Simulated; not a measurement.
## What a change does: geometry relaxation on B2Si

System: B2Si, multiplicity 5.
Method of the first run: UKS r2SCAN-D4/def2-TZVP.

The geometry: r2SCAN-D4/def2-TZVP start. Text and figures count atoms from 1; the logs count them from 0 in places.

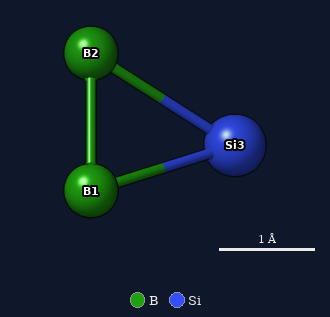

The structure as given in the input (ball-and-stick view, seen at a tilt; atoms are numbered from 1 in the order of the input). Bond lengths as drawn: B–B 1.51 Å and B–Si 1.90 Å.

**Input file, the first run**
```yaml
crystal:
  periodic: [false, false, false]
  atoms:
    - {symbol: B, position_ang: [0.028393, 0.855917, 0.415395]}
    - {symbol: B, position_ang: [-0.645680, 0.085164, -0.694117]}
    - {symbol: Si, position_ang: [0.617287, -0.941081, 0.278721]}
basis:
  gaussian: {orbitals: def2-TZVP}
magnetization: {spin_polarized: true, initial_magnetization: 4}
hamiltonian: {xc: r2scan, dispersion: d4}
scf: {omitted_lower_state_checks: [starts]}
output: {orbitals: {seedname: orbitals}}
relax: {f_tol: 0.02, max_steps: 100}
```

Command:
```bash
dft run in.yaml --threads 2 --pin off --events-out ev --progress --plain --max-ram 4352MiB
```

Hardware: 2 threads of Arm Neoverse V2, 23 GiB of memory available, shared host.

**Output, shortened to warnings, some set-up lines, iterations and results (the first run)**
```
[...]
mean field evaluation 1: about -9214.0896 eV, gradient 2.9e1 eV
mean field evaluation 2: about -9185.6837 eV, gradient 5.9e1 eV
mean field evaluation 4: about -9220.1459 eV, gradient 7.4e0 eV
mean field evaluation 8: about -9220.5637 eV, gradient 1.5e-1 eV
mean field evaluation 16: about -9220.5639 eV, gradient 5.5e-4 eV
mean field evaluation 32: about -9220.5893 eV, gradient 1.5e-5 eV
relax step   1: F+E_penalty+E_count = -9220.60449339 eV  Δ(F+E_penalty+E_count) = +0.000e0 eV  max|allowed force component| = 3.980e0 eV/Å  Δτ_max = 0.0000 Å  (95 SCF iters, …
relax step   2: F+E_penalty+E_count = -9221.02840411 eV  Δ(F+E_penalty+E_count) = -4.239e-1 eV  max|allowed force component| = 2.178e0 eV/Å  Δτ_max = 0.0496 Å  (130 SCF …
mean field evaluation 64: about -9221.2275 eV, gradient 1.2e-3 eV
relax step   3: F+E_penalty+E_count = -9221.24274895 eV  Δ(F+E_penalty+E_count) = -2.143e-1 eV  max|allowed force component| = 1.923e-1 eV/Å  Δτ_max = 0.0756 Å  (46 SCF …
relax step   4: F+E_penalty+E_count = -9221.24531574 eV  Δ(F+E_penalty+E_count) = -2.567e-3 eV  max|allowed force component| = 2.107e-2 eV/Å  Δτ_max = 0.0090 Å  (45 SCF …
relax step   5: F+E_penalty+E_count = -9221.24536313 eV  Δ(F+E_penalty+E_count) = -4.739e-5 eV  max|allowed force component| = 7.807e-4 eV/Å  Δτ_max = 0.0016 Å  (38 SCF …
these checks for a lower state are left out or cut short: starts
590 factors; their error is unknown
mean field -9221.23009957 eV, -338.8739557848 hartree, gradient 1.8e-5 eV, S^2 6.006442; 0 other end points of the search recorded, 0 dependent functions left out
the calculation of the forces begins
reference -9221.23011402 eV, -338.8739563160 hartree; 14, 10 occupied and 85, 89 virtual orbitals, 590 factors
Total energy: -9221.24537759 eV, -338.8745172418 hartree
Atom 0 at     0.081376     0.935643     0.511175 Å, force    -0.000165     0.000495     0.000034 eV/Å
Atom 1 at    -0.713014     0.027316    -0.796377 Å, force    -0.000347     0.000286    -0.000266 eV/Å
Atom 2 at     0.631638    -0.962960     0.285201 Å, force     0.000512    -0.000781     0.000231 eV/Å
Dipole moment:     0.098000    -0.149406     0.044250 e Å
Checks for a lower state left out: starts
```

The second run used a changed input.

**The two runs side by side**

| quantity | the first run | the second run |
| --- | --- | --- |
| outcome | converged | converged |
| total energy (hartree) | −338.874517 | −338.927094 |
| HOMO (eV) | −5.03 | −5.64 |
| LUMO (eV) | −5.35 | −4.93 |
| dipole moment (D) | 0.88 | 0.72 |
| ⟨S²⟩ | 6.006 | 2.128 |
| largest force (eV/Å) | 0.001 | 0.000 |
| basis functions | 99 | 99 |
| wall time (shared host) | 24 s | 14 s |

Which change of the input explains these differences?

The change (lines with − go, lines with + come):
```diff
-magnetization: {spin_polarized: true, initial_magnetization: 4}
+magnetization: {spin_polarized: true, initial_magnetization: 2}
```

With the same method and basis, the second run lies 33.0 kcal/mol lower. The HOMO goes from −5.03 to −5.64 eV. The LUMO goes from −5.35 to −4.93 eV. Where the LUMO lies below the HOMO, the two belong to different spins, or the levels aren't filled from the bottom. The dipole moment goes from 0.88 to 0.72 D. On the same kind of shared host the second run took about 0.6 times as long.

**Output, shortened to warnings, some set-up lines, iterations and results (the second run)**
```
[...]
mean field evaluation 1: about -9214.4200 eV, gradient 3.4e1 eV
mean field evaluation 2: about -9168.6397 eV, gradient 7.4e1 eV
mean field evaluation 4: about -9220.9646 eV, gradient 1.4e1 eV
mean field evaluation 8: about -9222.6245 eV, gradient 7.8e-2 eV
mean field evaluation 16: about -9222.6162 eV, gradient 1.4e-3 eV
relax step   1: F+E_penalty+E_count = -9222.63140259 eV  Δ(F+E_penalty+E_count) = +0.000e0 eV  max|allowed force component| = 1.203e0 eV/Å  Δτ_max = 0.0000 Å  (43 SCF iters, …
mean field evaluation 32: about -9222.6545 eV, gradient 1.4e-5 eV
relax step   2: F+E_penalty+E_count = -9222.66971857 eV  Δ(F+E_penalty+E_count) = -3.832e-2 eV  max|allowed force component| = 4.339e-1 eV/Å  Δτ_max = 0.0178 Å  (45 SCF …
relax step   3: F+E_penalty+E_count = -9222.67585901 eV  Δ(F+E_penalty+E_count) = -6.140e-3 eV  max|allowed force component| = 6.306e-2 eV/Å  Δτ_max = 0.0099 Å  (45 SCF …
relax step   4: F+E_penalty+E_count = -9222.67600561 eV  Δ(F+E_penalty+E_count) = -1.466e-4 eV  max|allowed force component| = 2.948e-2 eV/Å  Δτ_max = 0.0024 Å  (47 SCF …
relax step   5: F+E_penalty+E_count = -9222.67604065 eV  Δ(F+E_penalty+E_count) = -3.504e-5 eV  max|allowed force component| = 2.118e-4 eV/Å  Δτ_max = 0.0008 Å  (37 SCF …
these checks for a lower state are left out or cut short: starts
590 factors; their error is unknown
mean field -9222.66080042 eV, -338.9265330715 hartree, gradient 1.9e-5 eV, S^2 2.128321; 0 other end points of the search recorded, 0 dependent functions left out
the calculation of the forces begins
reference -9222.66081427 eV, -338.9265335805 hartree; 13, 11 occupied and 86, 88 virtual orbitals, 590 factors
Total energy: -9222.67605449 eV, -338.9270936483 hartree
Atom 0 at     0.042546     0.868449     0.437057 Å, force    -0.000133    -0.000135    -0.000212 eV/Å
Atom 1 at    -0.657097     0.068459    -0.714543 Å, force     0.000120     0.000155     0.000206 eV/Å
Atom 2 at     0.614550    -0.936909     0.277485 Å, force     0.000013    -0.000020     0.000006 eV/Å
Dipole moment:     0.079412    -0.121068     0.035857 e Å
Checks for a lower state left out: starts
```
